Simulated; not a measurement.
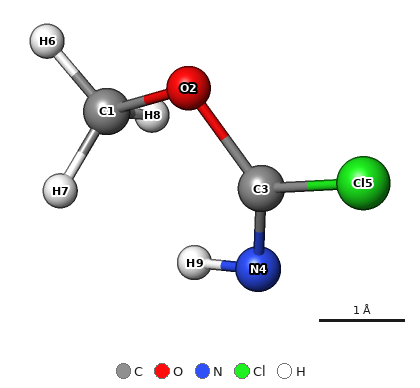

The structure as given in the input (ball-and-stick view, seen at a tilt; atoms are numbered from 1 in the order of the input).

# Two runs on C₂H₄ClNO

System: C₂H₄ClNO.
Method of the first run: RKS CAM-B3LYP-D4/def2-SVP.

Text and figures count atoms from 1; the logs count them from 0 in places.

**Input, the first run**
```yaml
crystal:
  periodic: [false, false, false]
  atoms:
    - { symbol: C, position_ang: [-0.772577, -0.835487, 0.10823] }
    - { symbol: O, position_ang: [-0.56054, 0.662835, -0.227697] }
    - { symbol: C, position_ang: [0.906359, 0.738258, -0.07809] }
    - { symbol: "N", position_ang: [1.738392, -0.145741, 0.229359] }
    - { symbol: Cl, position_ang: [1.420879, 2.360114, -0.408809] }
    - { symbol: H, position_ang: [-1.849465, -1.021419, 0.030043] }
    - { symbol: H, position_ang: [-0.437489, -1.066615, 1.132851] }
    - { symbol: H, position_ang: [-0.239112, -1.4845, -0.605737] }
    - { symbol: H, position_ang: [1.313454, -1.056546, 0.399697] }
basis:
  gaussian: { orbitals: def2-SVP }
hamiltonian:
  xc: { name: CAM-B3LYP }
  dispersion: d4
output:
  forces: true
```

Launched with:
```bash
dft run input.yaml --threads 1 --pin off --max-ram 2560MiB --backend cpu --events-out ev --progress --plain --runs-dir out
```

Hardware: 1 thread of Intel Xeon @ 2.50GHz (Skylake/Cascade Lake), 189 GiB of memory available, shared host.

**Output (the first run)**
```
Engine: dft, x86_64-unknown-linux-gnu
Functional definition: CAM-B3LYP
  parameter alpha = 0.19
  parameter beta = 0.46
  parameter omega = 0.33/bohr
  parameter ac = 0.81
  exchange = (1 - alpha - beta)*b88_x + beta*b88_x_sr(omega) + alpha*exact_x + beta*exact_x_lr(omega)
  correlation = (1 - ac)*vwn5_c + ac*lyp_c
936 factors; integrals over basis functions are off by at most 1.3e-3 eV
251 factors; integrals over basis functions are off by at most 7.6e-6 eV
mean field evaluation 1: about -18181.5774 eV, gradient 5.0e1 eV
mean field evaluation 2: about -18178.3486 eV, gradient 6.5e1 eV
mean field evaluation 4: about -18186.6608 eV, gradient 3.4e0 eV
mean field evaluation 8: about -18186.8943 eV, gradient 2.9e-1 eV
mean field evaluation 16: about -18186.8945 eV, gradient 9.1e-5 eV
mean field -18186.89452260 eV, -668.3560461857 hartree, gradient 2.4e-5 eV, S^2 0.000000; 0 other end points of the search recorded, 0 dependent functions left out
the calculation of the forces begins
reference -18186.89462837 eV, -668.3560500726 hartree; 24, 24 occupied and 70, 70 virtual orbitals, 936 factors
Total energy: -18187.04420370 eV, -668.3615468648 hartree
Atom 0 at    -0.772577    -0.835487     0.108230 Å, force    -1.074240     2.055180    -0.616780 eV/Å
Atom 1 at    -0.560540     0.662835    -0.227697 Å, force     4.016364    -3.955009     1.410219 eV/Å
Atom 2 at     0.906359     0.738258    -0.078090 Å, force    -2.226610     0.841744    -0.457174 eV/Å
Atom 3 at     1.738392    -0.145741     0.229359 Å, force    -0.432661     0.337886    -0.130166 eV/Å
Atom 4 at     1.420879     2.360114    -0.408809 Å, force    -0.277575    -0.224078     0.021908 eV/Å
Atom 5 at    -1.849465    -1.021419     0.030043 Å, force    -0.034526     0.188399    -0.049264 eV/Å
Atom 6 at    -0.437489    -1.066615     1.132851 Å, force    -0.150393     0.271400    -0.101235 eV/Å
Atom 7 at    -0.239112    -1.484500    -0.605737 Å, force    -0.154080     0.279914    -0.066045 eV/Å
Atom 8 at     1.313454    -1.056546     0.399697 Å, force     0.333721     0.204565    -0.011464 eV/Å
Dipole moment:    -0.363426    -0.574424     0.096539 e Å
```

The input of the second run differs as follows (lines with − go, lines with + come):
```diff
-    - { symbol: C, position_ang: [-0.772577, -0.835487, 0.10823] }
+    - { symbol: C, position_ang: [-1.748824, -0.085706, -0.183638] }
-    - { symbol: C, position_ang: [0.906359, 0.738258, -0.07809] }
-    - { symbol: "N", position_ang: [1.738392, -0.145741, 0.229359] }
-    - { symbol: Cl, position_ang: [1.420879, 2.360114, -0.408809] }
-    - { symbol: H, position_ang: [-1.849465, -1.021419, 0.030043] }
-    - { symbol: H, position_ang: [-0.437489, -1.066615, 1.132851] }
-    - { symbol: H, position_ang: [-0.239112, -1.4845, -0.605737] }
-    - { symbol: H, position_ang: [1.313454, -1.056546, 0.399697] }
+    - { symbol: C, position_ang: [0.256171, 1.702639, -0.38426] }
+    - { symbol: "N", position_ang: [1.499778, 1.784837, -0.262007] }
+    - { symbol: Cl, position_ang: [-0.682675, 3.09142, -0.825142] }
+    - { symbol: H, position_ang: [-2.559716, 0.604288, -0.441968] }
+    - { symbol: H, position_ang: [-1.926754, -0.494019, 0.824913] }
+    - { symbol: H, position_ang: [-1.72819, -0.911597, -0.913729] }
+    - { symbol: H, position_ang: [1.937572, 0.902367, 0.000171] }
```

Predict how the results change.

With the same method and basis, the second run lies 0.25 kcal/mol higher. The largest force goes from 5.811 to 3.066 eV/Å.

**Output (the second run)**
```
Engine: dft, x86_64-unknown-linux-gnu
Functional definition: CAM-B3LYP
  parameter alpha = 0.19
  parameter beta = 0.46
  parameter omega = 0.33/bohr
  parameter ac = 0.81
  exchange = (1 - alpha - beta)*b88_x + beta*b88_x_sr(omega) + alpha*exact_x + beta*exact_x_lr(omega)
  correlation = (1 - ac)*vwn5_c + ac*lyp_c
936 factors; integrals over basis functions are off by at most 1.2e-3 eV
250 factors; integrals over basis functions are off by at most 8.1e-6 eV
mean field evaluation 1: about -18181.2313 eV, gradient 5.3e1 eV
mean field evaluation 2: about -18178.3612 eV, gradient 6.5e1 eV
mean field evaluation 4: about -18186.6509 eV, gradient 3.5e0 eV
mean field evaluation 8: about -18186.8898 eV, gradient 1.9e-1 eV
mean field evaluation 16: about -18186.8899 eV, gradient 8.6e-5 eV
mean field -18186.88988075 eV, -668.3558756008 hartree, gradient 1.1e-5 eV, S^2 0.000000; 0 other end points of the search recorded, 0 dependent functions left out
the calculation of the forces begins
reference -18186.88999370 eV, -668.3558797516 hartree; 24, 24 occupied and 70, 70 virtual orbitals, 936 factors
Total energy: -18187.03341411 eV, -668.3611503546 hartree
Atom 0 at    -1.748824    -0.085706    -0.183638 Å, force    -0.332016     1.400894    -0.374502 eV/Å
Atom 1 at    -0.560540     0.662835    -0.227697 Å, force     2.566418    -1.540104     0.663412 eV/Å
Atom 2 at     0.256171     1.702639    -0.384260 Å, force    -1.539633    -0.513795    -0.052709 eV/Å
Atom 3 at     1.499778     1.784837    -0.262007 Å, force    -0.379054    -0.150738    -0.006533 eV/Å
Atom 4 at    -0.682675     3.091420    -0.825142 Å, force    -0.164327     0.814488    -0.214585 eV/Å
Atom 5 at    -2.559716     0.604288    -0.441968 Å, force    -0.508163    -0.144116    -0.023425 eV/Å
Atom 6 at    -1.926754    -0.494019     0.824913 Å, force     0.244898     0.119232    -0.038567 eV/Å
Atom 7 at    -1.728190    -0.911597    -0.913729 Å, force     0.236823     0.136213     0.032215 eV/Å
Atom 8 at     1.937572     0.902367     0.000171 Å, force    -0.124946    -0.122075     0.014695 eV/Å
Dipole moment:    -0.455668    -0.657430     0.105936 e Å
```

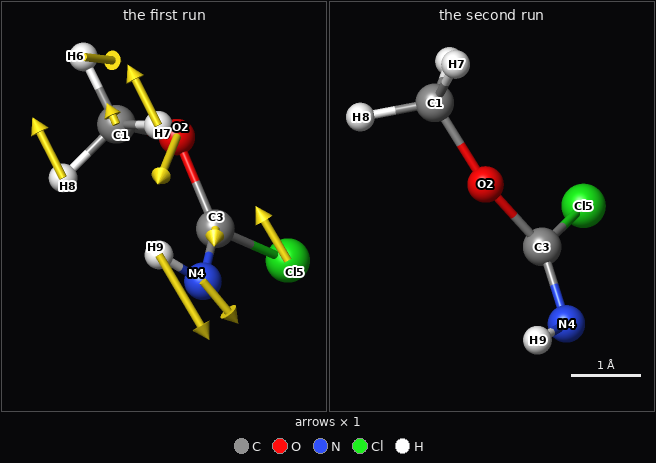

The two input geometries at one scale (ball-and-stick view, seen at a tilt). The yellow arrows on the first give the shifts of the atoms after the best rigid fit, at true length. H9 moves most after the best rigid fit: 1.44 Å. Largest moves by element: H 1.44 Å, O 1.31 Å, Cl 0.92 Å, N 0.86 Å, C 0.37 Å. Among the contacts that change: C1–O2 1.550 → 1.405 Å, O2–C3 1.476 → 1.331 Å.

**The two runs side by side**

```csv
quantity,the first run,the second run
outcome,converged,converged
total energy (hartree),−668.361547,−668.361150
largest force (eV/Å),5.811,3.066
basis functions,94,94
wall time (shared host),10 s,9.2 s
```
